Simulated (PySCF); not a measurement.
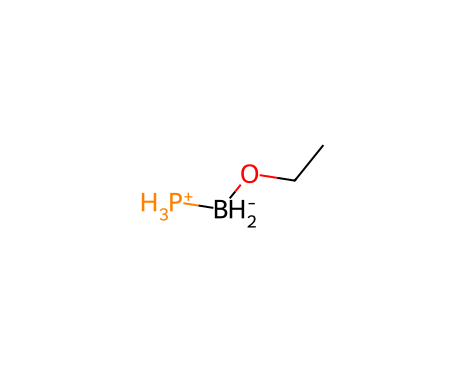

The drawing above gives the connectivity. The geometry was computed by an optimisation with PBE0-D3(BJ)/def2-SVP. No frequency run is at hand to confirm it as a minimum.

What does the molecule look like in three dimensions?

The molecule is C2H10BOP. As SMILES it reads `CCO[BH2-][PH3+]`. It has no ring. Among its groups: B–H bond. Coordination: 2 C tetrahedral; 1 O bent; 1 B tetrahedral; 1 P tetrahedral.

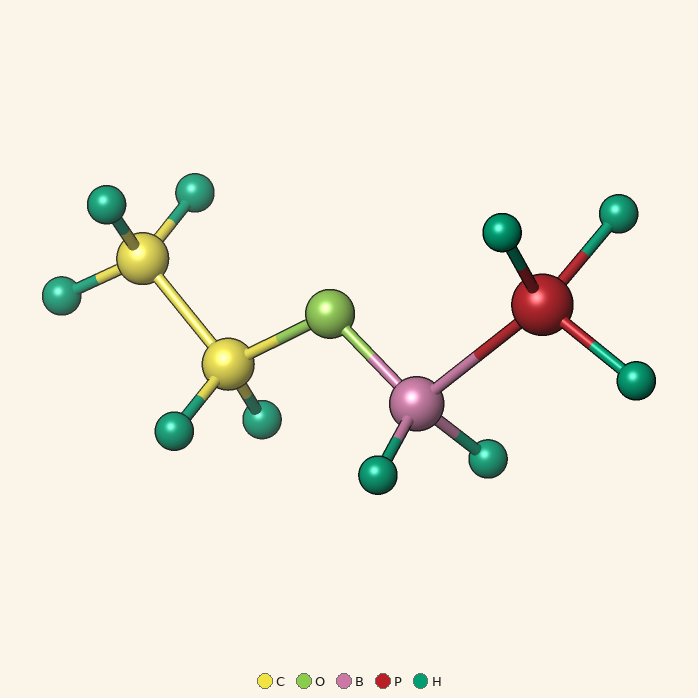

Timing: the PBE0-D3(BJ)/def2-SVP geometry optimisation behind this (15 atoms in its input) took 71 s of wall time on one thread of Intel Xeon Platinum 8259CL, with a peak memory of 0.51 GiB. The host was shared, so the time is rough.
